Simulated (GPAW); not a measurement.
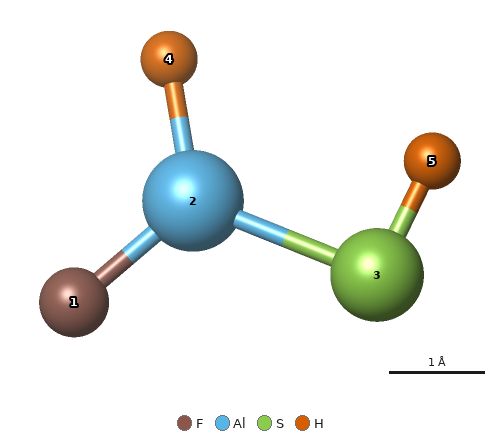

*The input geometry (ball-and-stick view, seen at a tilt; atoms are numbered from 1 in the order of the input). Sticks mark near contacts.*

Bond lengths as drawn: Al–F 1.65 Å, Al–H 1.57 Å, Al–S 2.17 Å and H–S 1.35 Å.

**Molecular dynamics of AlH₂SF**

- system: AlH₂SF, SMILES [F][AlH][SH]
- method: BLYP/szp(dzp), dispersion D3(BJ), scalar-relativistic datasets (GPAW 26.7.0)

The geometry comes from this level: PBE0-D4/def2-TZVP.

Output
```
DeprecationWarning: Use thermalize_momenta
Time[ps]      Etot[eV]     Epot[eV]     Ekin[eV]    T[K]
0.0000         -17.1686     -17.2390       0.0705   109.0
0.0005         -17.1683     -17.2268       0.0585    90.4
0.0010         -17.1682     -17.2271       0.0590    91.3
0.0015         -17.1683     -17.2403       0.0720   111.3
0.0020         -17.1688     -17.2625       0.0937   145.0
0.0025         -17.1695     -17.2879       0.1184   183.2
0.0030         -17.1704     -17.3102       0.1399   216.4
0.0035         -17.1713     -17.3250       0.1538   237.9
0.0040         -17.1722     -17.3304       0.1582   244.7
0.0045         -17.1732     -17.3265       0.1533   237.2
0.0050         -17.1741     -17.3148       0.1408   217.8
0.0055         -17.1748     -17.2982       0.1235   191.0
0.0060         -17.1754     -17.2797       0.1043   161.4
0.0065         -17.1757     -17.2618       0.0861   133.3
0.0070         -17.1759     -17.2471       0.0712   110.1
0.0075         -17.1759     -17.2371       0.0612    94.6
0.0080         -17.1759     -17.2329       0.0570    88.2
0.0085         -17.1759     -17.2349       0.0591    91.4
0.0090         -17.1758     -17.2428       0.0669   103.6
0.0095         -17.1759     -17.2554       0.0795   123.0
0.0100         -17.1761     -17.2711       0.0951   147.1
0.0105         -17.1764     -17.2878       0.1114   172.4
0.0110         -17.1769     -17.3029       0.1260   194.9
0.0115         -17.1776     -17.3134       0.1358   210.2
0.0120         -17.1783     -17.3166       0.1383   214.0
0.0125         -17.1788     -17.3108       0.1320   204.2
0.0130         -17.1792     -17.2960       0.1168   180.7
0.0135         -17.1793     -17.2740       0.0946   146.4
0.0140         -17.1791     -17.2488       0.0697   107.8
0.0145         -17.1787     -17.2261       0.0474    73.3
0.0150         -17.1782     -17.2115       0.0333    51.5
0.0155         -17.1778     -17.2088       0.0310    48.0
0.0160         -17.1777     -17.2186       0.0409    63.3
0.0165         -17.1778     -17.2377       0.0599    92.6
0.0170         -17.1783     -17.2607       0.0824   127.5
0.0175         -17.1788     -17.2815       0.1026   158.8
0.0180         -17.1795     -17.2953       0.1159   179.3
0.0185         -17.1800     -17.3000       0.1200   185.7
0.0190         -17.1807     -17.2956       0.1149   177.8
0.0195         -17.1812     -17.2831       0.1018   157.6
0.0200         -17.1815     -17.2651       0.0835   129.2
0.0205         -17.1816     -17.2447       0.0630    97.5
0.0210         -17.1815     -17.2249       0.0434    67.1
0.0215         -17.1812     -17.2084       0.0271    42.0
0.0220         -17.1808     -17.1970       0.0161    25.0
0.0225         -17.1804     -17.1919       0.0115    17.8
0.0230         -17.1799     -17.1937       0.0137    21.3
0.0235         -17.1795     -17.2022       0.0227    35.1
0.0240         -17.1792     -17.2166       0.0374    57.8
0.0245         -17.1792     -17.2352       0.0560    86.7
0.0250         -17.1793     -17.2555       0.0762   117.9
```

Trajectory as extended XYZ (Å, eV, eV/Å), 19 of the 51 frames kept, from step=0 to step=50
```
5
Properties=species:S:1:pos:R:3:forces:R:3 step=0 time_fs=0.0 energy=-17.23903 temperature=109.0
F     5.1376    5.0000    6.9627   -0.1081  -0.2031   0.1115
Al    5.8272    6.2267    6.1100   -0.4131   0.0191  -0.2178
S     7.8772    6.7184    6.6187    0.5759  -1.4375   1.6560
H     5.0000    6.9662    5.0000   -0.0195   0.0762  -0.0740
H     7.9134    7.6940    5.6931   -0.0238   1.5551  -1.5140
5
Properties=species:S:1:pos:R:3:forces:R:3 step=3 time_fs=1.5 energy=-17.24027 temperature=111.3
F     5.1366    5.0001    6.9628   -0.1167  -0.2389   0.1233
Al    5.8236    6.2250    6.1073   -0.2022  -0.0115  -0.0327
S     7.8812    6.7200    6.6203    0.4596  -1.4468   1.6287
H     4.9896    6.9697    5.0285   -0.1057   0.1638  -0.2327
H     7.9140    7.6839    5.6825   -0.0132   1.5468  -1.5284
5
Properties=species:S:1:pos:R:3:forces:R:3 step=6 time_fs=3.0 energy=-17.31025 temperature=216.4
F     5.1355    5.0000    6.9631   -0.1254  -0.2714   0.1313
Al    5.8198    6.2232    6.1046   -0.0349  -0.0178   0.1032
S     7.8854    6.7206    6.6230    0.3716  -0.5769   0.7298
H     4.9770    6.9766    5.0523   -0.1607   0.2174  -0.3282
H     7.9141    7.7056    5.6407   -0.0229   0.6610  -0.6661
5
Properties=species:S:1:pos:R:3:forces:R:3 step=8 time_fs=4.0 energy=-17.33041 temperature=244.7
F     5.1347    4.9997    6.9633   -0.1300  -0.2888   0.1333
Al    5.8172    6.2221    6.1028    0.0397   0.0059   0.1503
S     7.8884    6.7208    6.6251    0.3073   0.0777   0.0256
H     4.9667    6.9837    5.0644   -0.1642   0.2182  -0.3500
H     7.9139    7.7291    5.6039   -0.0282   0.0062  -0.0068
5
Properties=species:S:1:pos:R:3:forces:R:3 step=11 time_fs=5.5 energy=-17.29824 temperature=191.0
F     5.1333    4.9990    6.9639   -0.1323  -0.3053   0.1293
Al    5.8135    6.2203    6.1003    0.0955   0.0864   0.1543
S     7.8929    6.7212    6.6282    0.1940   0.7795  -0.7812
H     4.9484    6.9980    5.0763   -0.1170   0.1749  -0.2967
H     7.9130    7.7626    5.5508   -0.0241  -0.7084   0.7616
5
Properties=species:S:1:pos:R:3:forces:R:3 step=14 time_fs=7.0 energy=-17.24706 temperature=110.1
F     5.1318    4.9980    6.9645   -0.1291  -0.3076   0.1154
Al    5.8098    6.2187    6.0980    0.0968   0.2014   0.1069
S     7.8976    6.7220    6.6308    0.0735   1.0999  -1.2146
H     4.9278    7.0158    5.0820   -0.0105   0.0730  -0.1855
H     7.9115    7.7812    5.5139   -0.0128  -1.0561   1.1419
5
Properties=species:S:1:pos:R:3:forces:R:3 step=17 time_fs=8.5 energy=-17.23495 temperature=91.4
F     5.1302    4.9966    6.9653   -0.1201  -0.2952   0.0893
Al    5.8062    6.2172    6.0957    0.0721   0.3167   0.0515
S     7.9023    6.7236    6.6326   -0.0459   1.1130  -1.3357
H     4.9069    7.0350    5.0839    0.1034  -0.0317  -0.0629
H     7.9097    7.7775    5.5013    0.0059  -1.0877   1.2093
5
Properties=species:S:1:pos:R:3:forces:R:3 step=19 time_fs=9.5 energy=-17.25539 temperature=123.0
F     5.1290    4.9955    6.9659   -0.1093  -0.2784   0.0650
Al    5.8039    6.2164    6.0942    0.0552   0.3789   0.0275
S     7.9054    6.7250    6.6332   -0.1247   0.9673  -1.2501
H     4.8940    7.0476    5.0844    0.1876  -0.1092   0.0163
H     7.9085    7.7620    5.5074    0.0211  -0.9515   1.0886
5
Properties=species:S:1:pos:R:3:forces:R:3 step=22 time_fs=11.0 energy=-17.30286 temperature=194.9
F     5.1271    4.9936    6.9669   -0.0865  -0.2406   0.0194
Al    5.8004    6.2153    6.0920    0.0472   0.4354   0.0280
S     7.9100    6.7278    6.6336   -0.2372   0.4860  -0.8248
H     4.8782    7.0643    5.0858    0.2695  -0.1907   0.1056
H     7.9070    7.7226    5.5353    0.0393  -0.5068   0.6050
5
Properties=species:S:1:pos:R:3:forces:R:3 step=25 time_fs=12.5 energy=-17.31077 temperature=204.2
F     5.1252    4.9914    6.9679   -0.0544  -0.1889  -0.0351
Al    5.7969    6.2147    6.0899    0.0739   0.4433   0.0784
S     7.9144    6.7308    6.6334   -0.3421  -0.3337  -0.0006
H     4.8680    7.0769    5.0896    0.3140  -0.2332   0.1366
H     7.9061    7.6734    5.5755    0.0444   0.2948  -0.2532
5
Properties=species:S:1:pos:R:3:forces:R:3 step=28 time_fs=14.0 energy=-17.24878 temperature=107.8
F     5.1231    4.9891    6.9689   -0.0199  -0.1293  -0.0926
Al    5.7936    6.2144    6.0878    0.1389   0.4021   0.1752
S     7.9186    6.7335    6.6333   -0.4266  -1.2519   0.9823
H     4.8644    7.0845    5.0966    0.3093  -0.2371   0.1231
H     7.9061    7.6311    5.6101    0.0390   1.1858  -1.2686
5
Properties=species:S:1:pos:R:3:forces:R:3 step=31 time_fs=15.5 energy=-17.20884 temperature=48.0
F     5.1211    4.9865    6.9698    0.0148  -0.0652  -0.1460
Al    5.7903    6.2144    6.0859    0.2374   0.3138   0.3133
S     7.9224    6.7354    6.6337   -0.4996  -1.6202   1.3753
H     4.8672    7.0873    5.1065    0.2522  -0.1951   0.0595
H     7.9068    7.6137    5.6186    0.0351   1.5397  -1.6834
5
Properties=species:S:1:pos:R:3:forces:R:3 step=33 time_fs=16.5 energy=-17.23770 temperature=92.6
F     5.1197    4.9848    6.9703    0.0353  -0.0230  -0.1783
Al    5.7882    6.2146    6.0848    0.3178   0.2308   0.4242
S     7.9248    6.7362    6.6346   -0.5488  -1.3470   1.0446
H     4.8721    7.0867    5.1142    0.1928  -0.1485  -0.0069
H     7.9076    7.6201    5.6048    0.0446   1.2530  -1.3624
5
Properties=species:S:1:pos:R:3:forces:R:3 step=36 time_fs=18.0 energy=-17.29533 temperature=179.3
F     5.1177    4.9822    6.9709    0.0608   0.0353  -0.2198
Al    5.7853    6.2150    6.0834    0.4517   0.0867   0.6012
S     7.9281    6.7365    6.6364   -0.6167  -0.5016   0.0367
H     4.8826    7.0837    5.1257    0.0818  -0.0507  -0.1249
H     7.9094    7.6503    5.5623    0.0662   0.3907  -0.3496
5
Properties=species:S:1:pos:R:3:forces:R:3 step=39 time_fs=19.5 energy=-17.28308 temperature=157.6
F     5.1157    4.9796    6.9713    0.0810   0.0858  -0.2501
Al    5.7828    6.2154    6.0825    0.5868  -0.0536   0.7646
S     7.9309    6.7365    6.6382   -0.6663   0.2654  -0.8796
H     4.8946    7.0796    5.1346   -0.0377   0.0551  -0.2427
H     7.9125    7.6892    5.5124    0.0760  -0.3814   0.5523
5
Properties=species:S:1:pos:R:3:forces:R:3 step=42 time_fs=21.0 energy=-17.22490 temperature=67.1
F     5.1138    4.9772    6.9714    0.0987   0.1287  -0.2735
Al    5.7807    6.2158    6.0822    0.6931  -0.1588   0.8813
S     7.9333    6.7367    6.6394   -0.6975   0.7062  -1.4061
H     4.9055    7.0769    5.1386   -0.1291   0.1283  -0.3315
H     7.9170    7.7204    5.4743    0.0771  -0.8464   1.0922
5
Properties=species:S:1:pos:R:3:forces:R:3 step=44 time_fs=22.0 energy=-17.19699 temperature=25.0
F     5.1126    4.9757    6.9713    0.1087   0.1529  -0.2872
Al    5.7796    6.2161    6.0825    0.7314  -0.1963   0.9175
S     7.9346    6.7371    6.6397   -0.7099   0.8311  -1.5531
H     4.9113    7.0766    5.1375   -0.1624   0.1504  -0.3546
H     7.9209    7.7318    5.4612    0.0751  -0.9690   1.2345
5
Properties=species:S:1:pos:R:3:forces:R:3 step=47 time_fs=23.5 energy=-17.20218 temperature=35.1
F     5.1108    4.9734    6.9709    0.1194   0.1830  -0.3055
Al    5.7784    6.2163    6.0834    0.7341  -0.1945   0.9008
S     7.9363    6.7382    6.6394   -0.7162   0.8081  -1.5174
H     4.9173    7.0790    5.1294   -0.1566   0.1262  -0.3212
H     7.9281    7.7320    5.4636    0.0604  -0.9521   1.2102
5
Properties=species:S:1:pos:R:3:forces:R:3 step=50 time_fs=25.0 energy=-17.25546 temperature=117.9
F     5.1091    4.9713    6.9701    0.1261   0.2026  -0.3166
Al    5.7777    6.2164    6.0852    0.6751  -0.1275   0.8015
S     7.9375    6.7398    6.6379   -0.7181   0.5054  -1.1467
H     4.9199    7.0842    5.1144   -0.0843   0.0440  -0.2236
H     7.9367    7.7120    5.4921    0.0271  -0.6636   0.8618
```

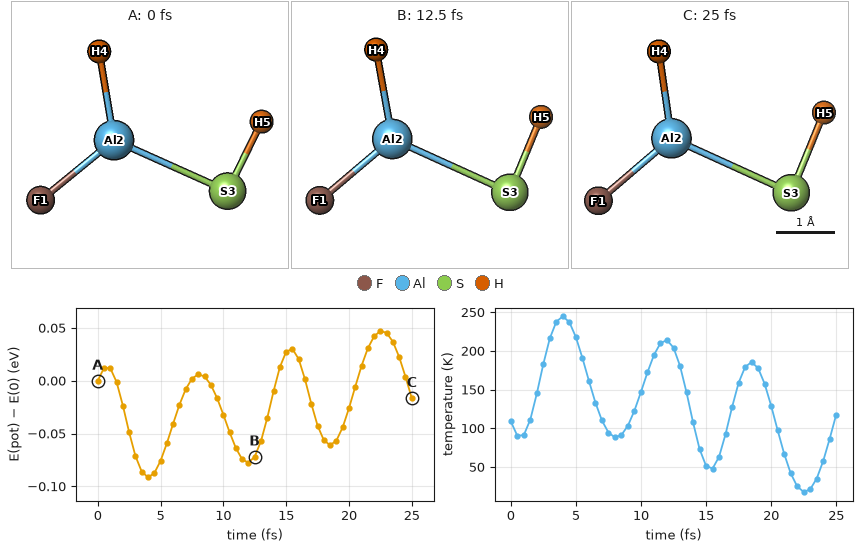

*Frames of the molecular dynamics (ball-and-stick, seen on its broad side) above the curves, on which the letters mark them.*

The trajectory kept here has 51 frames over 25 fs. The temperature starts at 109 K, ranges from 18 to 245 K and averages 102 K over the second half. The potential energy ends 0.016 eV below its first value. After an unweighted best fit of the last frame on the first, the root-mean-square displacement is 0.10 Å.

This output came from the following input.

Input file (calc.py)
```python
import numpy as np
from ase import units
from ase.calculators.mixing import SumCalculator
from ase.io import read
from ase.md.nvtberendsen import NVTBerendsen
from ase.md.velocitydistribution import MaxwellBoltzmannDistribution, Stationary, ZeroRotation
from dftd3.ase import DFTD3
from gpaw import GPAW, setup_paths
from gpaw.atom.configurations import parameters
from gpaw.atom.generator import Generator

# Set up the molecule
atoms = read('alfh2s.xyz')
atoms.center(vacuum=5.0)

# No datasets are shipped for this functional: make them
for symbol in ['Al', 'F', 'H', 'S']:
    Generator(symbol, xcname='BLYP', scalarrel=True, nofiles=True, txt=None).run(**parameters[symbol])
setup_paths.insert(0, '.')

# GPAW settings
calculator = GPAW(mode='lcao',
                  basis='szp(dzp)',
                  h=0.16,
                  xc='BLYP',
                  maxiter=100,
                  symmetry='off',
                  txt='alfh2s.txt')
atoms.calc = SumCalculator([DFTD3(method='BLYP', damping='d3bj'), calculator])

rng = np.random.default_rng(525)
MaxwellBoltzmannDistribution(atoms, temperature_K=100, rng=rng)
Stationary(atoms)
ZeroRotation(atoms)
dyn = NVTBerendsen(atoms, timestep=0.5 * units.fs, temperature_K=100, taut=50 * units.fs, trajectory='md.traj', logfile='-')
dyn.run(50)
```

File alfh2s.xyz
```
5

F     -1.203500    -1.535800     0.877500
Al    -0.513900    -0.309100     0.024800
S      1.536100     0.182600     0.533500
H     -1.341100     0.430400    -1.085200
H      1.572300     1.158200    -0.392100
```

Launched with:
```bash
python calc.py
```

Key numbers

- outcome: finished
- mean temperature over the second half: 102 K
- trajectory: 51 frames kept, 25 fs
- basis functions (step not recorded): 35
- hardware: 1 thread of Arm Neoverse V1, 24 GiB of memory available, shared host
- wall time: 7 min
- peak memory: 1.1 GiB

Remarks

Further notes kept with the run: datasets made with stock radii, not tested. So short a trajectory is not equilibrated.
